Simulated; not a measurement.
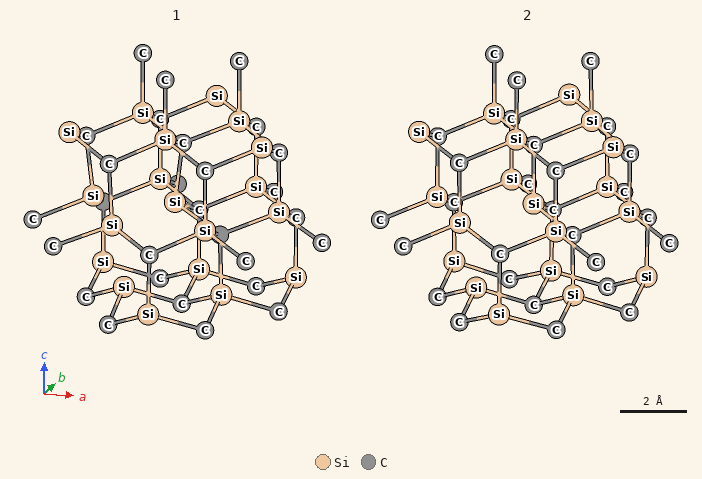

Two geometries of a defect cell of composition Si₄₈C₄₇ (cell charge −1), drawn at one scale. One is the start of a relaxation, the other its converged end. The picture is a ball-and-stick view of the atoms within 5.0 Å of the atom that moves most (axes of the cell of the calculation (origin shifted)), seen slightly off an axis.

All numbers below come from DFT, PBEsol, PAW, plane waves. Settings: plane-wave cutoff 420 eV; k-point mesh 1 × 1 × 1; mesh shifted by (0.25, 0.25, 0.25); collinear spin; atoms relaxed in a fixed cell; force threshold 0.03 eV/Å; at most 80 steps.

Question: Which one is relaxed?

Answer: Structure 1 is the relaxed one. Over 8 geometry steps the energy falls by 1.761 eV per cell of the calculation. The largest force component goes from 1.7 to 0.027 eV/Å. The atom that moves furthest is a Si atom (0.24 Å roughly along −a). By element the largest moves are Si 0.24 Å, C 0.11 Å. The cell doesn't change. Some distances before and after: Si–Si 3.076 → 2.638 Å, C–Si 1.872 → 2.032 Å, C–Si 1.888 → 2.004 Å, C–Si 1.970 → 1.878 Å. Bond angles that change, for instance: C–Si–C 109.8° → 102.0°, C–Si–C 107.7° → 100.3°, Si–C–Si 108.8° → 102.7°. The program noted that the starting moments weren't kept.

Limits of the set-up: the cell is charged, on a uniform background, and energies carry no finite-size correction.

Timing: the PBEsol relaxation behind this (95 atoms in its input) took 31 s (wall time) on one NVIDIA GB300 GPU, with 8 threads of Arm Neoverse V2. The command was `dft run in.yaml --threads 8 --pin off --max-ram 118750MiB --runs-dir r --events-out ev --progress --plain --backend cuda --devices 0,`. The host was shared with other jobs. The program was a development build.
